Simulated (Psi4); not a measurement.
**SnH4 (SMILES [SnH4]) at TPSS/def2-SVP (core potential, sweep point 7)**

What is the vertical ionisation energy of SnH4 at TPSS/def2-SVP (core potential, sweep point 7)? 

The calculation is run with Psi4 1.11.

4 further runs of the same task are left out: 4 set aside as unsound or not needed.

## (1) Starting point

The species is SnH4 (5 atoms), meant as a singlet with charge 0. As SMILES, `[SnH4]`. The shape is that of a PBE0-D4/def2-TZVP optimisation.

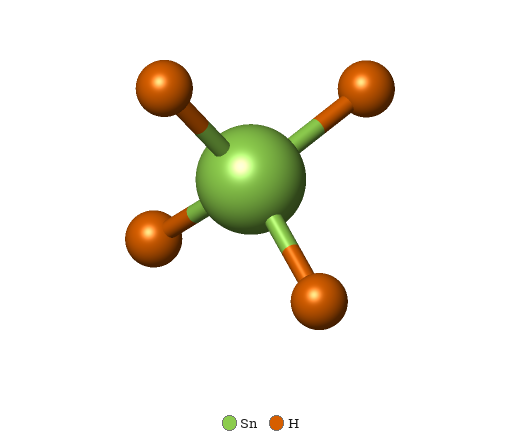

Viewed from a chosen angle; tin green, hydrogen orange.

## (2) A single-point energy at TPSS/def2-SVP (core potential, sweep point 7)

Contents of input.inp:

```
memory 1600 MB

molecule {
  0 1
  Sn     0.000030     0.000010     0.000040
  H      0.823920    -0.853480     1.222940
  H     -1.563610     0.403420     0.543140
  H     -0.116810    -0.974610    -1.392490
  H      0.856470     1.424640    -0.373640
  units angstrom
  symmetry c1
}

set {
  basis def2-SVP
  puream true
  scf_type pk
  dft_radial_points 99
  dft_spherical_points 590
  d_convergence 1e-10
  e_convergence 1e-10
}

E, wfn = energy('tpss', return_wfn=True)
```

The run is started by

```
$ psi4 -n 1 input.inp input.out
```

input.out:

```text
[...]
    !!!  WARNING: ECP capability is in beta. Please check occupations closely.  !!!
[...]
  Running in c1 symmetry.
[...]
  Nuclear repulsion =   28.473969965174199
[...]
  Multiplicity = 1
[...]
  Nalpha       = 13
  Nbeta        = 13
[...]
    Number of basis functions: 46
[...]
   @RKS iter   1:  -216.51843053459757   -1.26971e+00   6.26282e-03 DIIS/ADIIS
[...]
   @RKS iter  10:  -216.57735743725331   -1.42109e-13   9.92416e-11 DIIS
[...]
    Orbital Energies [Eh]
    ---------------------
    Doubly Occupied:
       1A     -4.926840     2A     -3.298158     3A     -3.298156
       4A     -3.298155     5A     -0.942887     6A     -0.942886
       7A     -0.942886     8A     -0.938772     9A     -0.938770
      10A     -0.482042    11A     -0.298184    12A     -0.298173
      13A     -0.298142
[...]
  @RKS Final Energy:  -216.57735743725331
   => Energetics <=
    Nuclear Repulsion Energy =             28.4739699651741986
    One-Electron Energy =                -435.0901123098287826
    Two-Electron Energy =                 209.4384915104215565
    DFT Exchange-Correlation Energy =     -19.3997066030202987
    Empirical Dispersion Energy =           0.0000000000000000
    VV10 Nonlocal Energy =                  0.0000000000000000
    Total Energy =                       -216.5773574372533119
[...]
 Multipole Moments:
 ------------------------------------------------------------------------------------
     Multipole            Electronic (a.u.)      Nuclear  (a.u.)        Total (a.u.)
 ------------------------------------------------------------------------------------
 L = 1.  Multiply by 2.5417464519 to convert [e a0] to [Debye]
 Dipole X            :          0.0002838           -0.0002235            0.0000603
 Dipole Y            :          0.0001352           -0.0001043            0.0000308
 Dipole Z            :          0.0004003           -0.0003129            0.0000873
 Magnitude           :                                                    0.0001105
[...]
```

Run time: 17 s. Hardware: 1 thread of Intel Xeon at 2.70GHz, shared host; peak memory 1.1 GiB.

## (3) The doublet cation, same level

Contents of job.in:

```
memory 1600 mb

molecule molecule1 {
  1 2
  Sn     0.000030     0.000010     0.000040
  H      0.823920    -0.853480     1.222940
  H     -1.563610     0.403420     0.543140
  H     -0.116810    -0.974610    -1.392490
  H      0.856470     1.424640    -0.373640
  symmetry c1
}

set basis def2-SVP
set reference uks
set puream true
set scf_type pk
set dft_radial_points 99
set dft_spherical_points 590
set d_convergence 1e-10
set e_convergence 1e-10
set maxiter 100

result = energy('tpss')
print_variables()
```

The run is started by

```
$ psi4 job.in job.out -n 1
```

job.out:

```text
[...]
    !!!  WARNING: ECP capability is in beta. Please check occupations closely.  !!!
[...]
  Running in c1 symmetry.
[...]
  Nuclear repulsion =   28.473969965174199
[...]
  Multiplicity = 2
[...]
  Nalpha       = 13
  Nbeta        = 12
[...]
    Number of basis functions: 46
[...]
   @UKS iter   1:  -216.11909259617875   -8.70375e-01   4.95842e-03 DIIS/ADIIS
[...]
   @UKS iter  26:  -216.16048927786713   -8.52651e-14   4.36705e-11 DIIS
[...]
   @S^2 Observed:                7.582654414E-01
[...]
    Orbital Energies [Eh]
    ---------------------
    Alpha Occupied:
       1A     -5.208611     2A     -3.585022     3A     -3.577457
       4A     -3.577456     5A     -1.227439     6A     -1.227438
       7A     -1.224976     8A     -1.220715     9A     -1.215496
      10A     -0.760008    11A     -0.578621    12A     -0.571531
      13A     -0.571518
    Alpha Virtual:
      14A     -0.241954    15A     -0.221832    16A     -0.219477
      17A     -0.219454    18A     -0.039465    19A     -0.024276
      20A     -0.015557    21A     -0.015551    22A      0.021491
      23A      0.033915    24A      0.197514    25A      0.197529
[...]
  @UKS Final Energy:  -216.16048927786713
   => Energetics <=
    Nuclear Repulsion Energy =             28.4739699651741986
    One-Electron Energy =                -427.8492492725987404
    Two-Electron Energy =                 202.3173422893672182
    DFT Exchange-Correlation Energy =     -19.1025522598098227
    Empirical Dispersion Energy =           0.0000000000000000
    VV10 Nonlocal Energy =                  0.0000000000000000
    Total Energy =                       -216.1604892778671285
[...]
 Multipole Moments:
 ------------------------------------------------------------------------------------
     Multipole            Electronic (a.u.)      Nuclear  (a.u.)        Total (a.u.)
 ------------------------------------------------------------------------------------
 L = 1.  Multiply by 2.5417464519 to convert [e a0] to [Debye]
 Dipole X            :         -0.0000295           -0.0002235           -0.0002530
 Dipole Y            :         -0.0000373           -0.0001043           -0.0001416
 Dipole Z            :          0.0001949           -0.0003129           -0.0001180
 Magnitude           :                                                    0.0003130
[...]
```

It took 55 s on 1 thread of Intel Xeon at 2.70GHz, shared host; peak memory 1.1 GiB.

## (4) What came out

Level: TPSS/def2-SVP (core potential, sweep point 7).

| quantity | value |
| --- | --- |
| singlet SnH4: total energy | -216.57736 Eh |
| singlet SnH4: dipole moment | 0.00 D |
| singlet SnH4: HOMO energy | -8.11 eV |
| singlet SnH4: LUMO energy | 0.33 eV |
| singlet SnH4: HOMO–LUMO gap | 8.44 eV |
| doublet cation: total energy | -216.16049 Eh |
| doublet cation: HOMO energy (highest over α and β) | -14.70 eV |
| doublet cation: LUMO energy (lowest over α and β) | -14.59 eV |
| doublet cation: ⟨S²⟩ | 0.758 |
| vertical ionisation energy (to the doublet cation) | 11.344 eV |

What this shows: The vertical ionisation energy comes to 11.34 eV (262 kcal/mol). −ε(HOMO) before ionisation, 8.11 eV, is 3.23 eV below this ionisation energy.
